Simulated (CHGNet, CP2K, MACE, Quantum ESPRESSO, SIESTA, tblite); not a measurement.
# How strongly do the parts of MoTe2 on Pd(111) (40 atoms) bind? Programs compared

Aim: the interaction energy between the parts of MoTe2 on Pd(111) (40 atoms) at a plane-wave level, and what other programs and methods make of it.

The results are calculated values.

## Step 1: Set-up

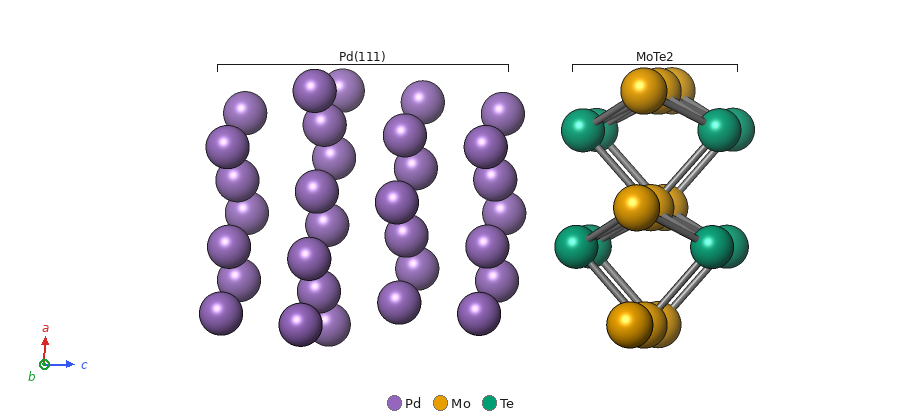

The cell (palladium purple, molybdenum orange, tellurium teal). Bonds to atoms that aren't drawn are left out. Some periodic images of atoms are drawn too.

The cell holds 40 atoms (28 Pd, 4 Mo and 8 Te), with edges of 7.10, 7.10 and 27.78 Å. Recipe: 1 layer(s) of MoTe2 at its own lattice constant on a slab of Pd(111) strained in the plane by up to 3.7 % to a common cell of 44 Å^2; gaps of 2.35 Å as starting values, 15 Å of vacuum, lowest layers held; not relaxed, displaced by a Gaussian of 0.01 Å. Lattice constants are starting values near those of PBE. Regions: Pd(111), 28 atoms; MoTe2, 12 atoms.

## Step 2: The reference input

Quantum ESPRESSO 7.5: Kohn-Sham DFT, PBE+D3(BJ), SSSP efficiency 1.3.0 pseudopotentials, plane waves. Its input, pw.in, for the unchanged cell:

```
&control
  calculation = 'scf'
  pseudo_dir = './pseudo'
  outdir = './tmp'
  disk_io = 'none'
  tprnfor = .true.
/
&system
  ibrav = 0
  nat = 40
  ntyp = 3
  ecutwfc = 55
  ecutrho = 440
  nosym = .true.
  occupations = 'smearing'
  smearing = 'fd'
  degauss = 0.003675
  vdw_corr = 'dft-d3'
  dftd3_version = 4
  dftd3_threebody = .false.
/
&electrons
  conv_thr = 2.0e-07
  electron_maxstep = 100
  mixing_beta = 0.2
  mixing_mode = 'local-TF'
  diagonalization = 'david'
/
ATOMIC_SPECIES
Pd 106.420 Pd.upf
Mo 95.950 Mo.upf
Te 127.600 Te.upf
CELL_PARAMETERS angstrom
7.10000 0.00000 0.00000
-3.55000 6.14878 0.00000
0.00000 0.00000 27.78428
ATOMIC_POSITIONS crystal
Pd 0.47798 0.09424 0.26975
Pd 0.71348 0.14426 0.35098
Pd 0.23993 0.04638 0.43380
Pd 0.47703 0.09762 0.51481
[... 34 atom lines left out ...]
Te 0.83276 0.66453 0.73005
Te 0.83197 0.66849 0.60028
K_POINTS gamma
```

```console
$ OMP_NUM_THREADS=1 mpirun -np 4 pw.x -in pw.in > output.txt
```

It took 4.7 min on 4 MPI ranks of Arm Neoverse V1, shared host; peak memory 2.2 GiB.

It converged with an r.m.s. force component of 0.41 eV/Å.

## Step 3: Levels of theory

Every level solves the same cells as single points, and levels with atom-centred bases add cells with ghost atoms. CPU time is summed over a level's finished runs, on a host shared with the other runs, so it is rough; the force column is the median over cells of the r.m.s. difference of force components from the reference.

| level | basis or training data | k-points | runs finished | CPU time | peak memory (GiB) | force difference (meV/Å) |
| --- | --- | --- | --- | --- | --- | --- |
| QE, PBE+D3(BJ) | plane waves, SSSP efficiency, 55/440 Ry | Γ | 7 of 7 | 1.7 h | 2.2 | reference |
| CP2K double zeta, PBE+D3(BJ) | DZVP-UZH, GTH-PBE potentials, 600 Ry | Γ | 9 of 9 | - | - | 55 |
| CP2K double zeta, BLYP+D3(BJ) | DZVP-MOLOPT-SR, GTH-BLYP potentials, 600 Ry | Γ | 9 of 9 | - | - | 149 |
| tblite GFN1-xTB | tight binding with its own dispersion term | Γ | 7 of 7 | - | - | 234 |
| CHGNet 0.3.0 | trained on PBE(+U) plane-wave data | - | 7 of 7 | - | - | 152 |
| MACE MPA-0 medium | trained on PBE(+U) plane-wave data | - | 7 of 7 | - | - | 58 |

The reference's own r.m.s. force component runs from 149 to 2018 meV/Å over these cells.

## Step 4: Interaction energy

Whole cell less its two parts, each frozen at its place in the whole and solved in the same cell at the same level, so that each level's energy zero cancels. The face is 43.66 Å²; the nearest atoms of the two parts stand 2.35 Å apart. Counterpoise: each part solved again with the other's basis functions left in place, without its atoms.

```csv
level,interaction (eV),per area (meV/Å²),with counterpoise (meV/Å²),pairwise dispersion term (meV/Å²),the rest (meV/Å²),"net force on the upper part, outwards (eV/Å)"
"QE, PBE+D3(BJ)",-4.999,-114.5,-,-80.5,-34.0,4.47
"CP2K double zeta, PBE+D3(BJ)",-4.582,-104.9,-95.9,-80.0,-25.0,5.56
"CP2K double zeta, BLYP+D3(BJ)",-6.386,-146.3,-139.2,-173.0,26.8,5.38
tblite GFN1-xTB,-6.820,-156.2,-,-,-,4.24
CHGNet 0.3.0,0.125,2.9,-,-,-,4.50
MACE MPA-0 medium,-2.342,-53.6,-,-,-,3.55
```

The rest is the uncorrected interaction less the dispersion term. Worked for the reference: -106823.4045 eV for the whole, less -96465.8350 and -10352.5703 eV for the parts, leaves -4.9992 eV; over 43.66 Å² that is -114.5 meV/Å², or -1.83 J/m².

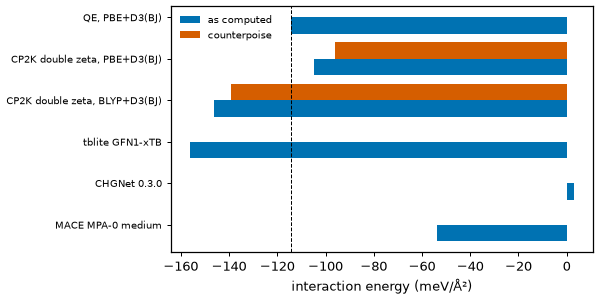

Interaction energy per area by level; the dashed line is the plane-wave reference.

## Step 5: Moving the upper part

The upper part is moved rigidly along the normal; energies are in meV/Å², less that of the unmoved cell at the same level, with no counterpoise.

```
                        level  -0.3 Å  +0.4 Å  +1.2 Å    +3 Å
               QE, PBE+D3(BJ)   91.05   -2.61   46.49   98.01
 CP2K double zeta, PBE+D3(BJ)   99.16   -9.82   34.75   87.61
CP2K double zeta, BLYP+D3(BJ)   97.27   -7.44   46.95  122.32
              tblite GFN1-xTB  103.52    0.53   49.38   90.67
                 CHGNet 0.3.0   81.03  -10.34   -1.38   -2.98
            MACE MPA-0 medium   77.46   -0.32   24.66   51.42
```

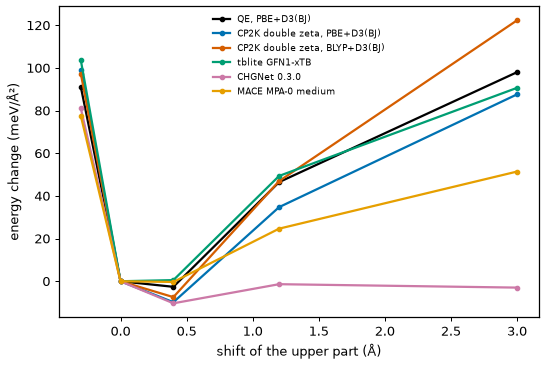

Energy against the shift of the upper part.

## Step 6: What came out

With plane waves (PBE+D3(BJ)) the parts bind by 114.5 meV/Å² at this geometry: the dispersion term gives -80.5 and the rest -34.0 meV/Å². The reference's net force on the upper part is 4.5 eV/Å away from the lower one, so its minimum lies at another spacing. CP2K double zeta, PBE+D3(BJ) gives -104.9 meV/Å²; counterpoise takes 9.0 off the binding and leaves -95.9, farther from the reference.

CP2K double zeta, PBE+D3(BJ) shares the reference's dispersion term within 1 meV/Å², so agreement with it tests only the rest. Other functionals: CP2K double zeta, BLYP+D3(BJ) -146.3 (-139.2 with counterpoise) meV/Å². The learned potentials give 2.9 (CHGNet 0.3.0) and -53.6 (MACE MPA-0 medium) meV/Å². They carry no dispersion term, so the fair yardstick is the reference without it, -34.0 meV/Å². CHGNet 0.3.0 and MACE MPA-0 medium lie over 10 meV/Å² from it. tblite GFN1-xTB gives -156.2 meV/Å², 1.4 times the reference. Among the positions run, the reference is lowest at +0.4 Å; tblite GFN1-xTB at the unmoved cell.

Caveats: The parts are frozen, so their deformation isn't counted. Without counterpoise, atom-centred bases tend to overbind, since each part borrows the other's functions; counterpoise can overcorrect a small basis. The parts also feel their periodic images across the vacuum, and no dipole correction is made. No level relaxed the geometry, so these aren't equilibrium binding energies. The reference samples only Γ, in a cell whose shortest periodic width is 6 Å. Spin–orbit coupling is left out, which matters for the levels of the heavy elements. The reference isn't exact: its cutoffs and mesh weren't converged further here. The learned potentials mimic data converged in k, so the sampling error of the reference's coarse mesh counts against them here, while programs on the same mesh share it. CP2K warns in some runs that its smearing reaches the highest orbitals computed, so too few empty orbitals were added. The reference has no spin polarisation, so local moments can't form. Where levels are smeared, the DFT runs use Fermi–Dirac occupations at 580 K (0.05 eV), and energies are free energies.

[Logs are printed without paths, hosts, clocks, repeated set-up lines and the standing remarks that a program may print on its own settings, such as how far it seeks lower states.]

[Hosts, paths, dates, database ids (printed as entryN), source tags and the programs' standing remarks are cut or masked in the printed files.]
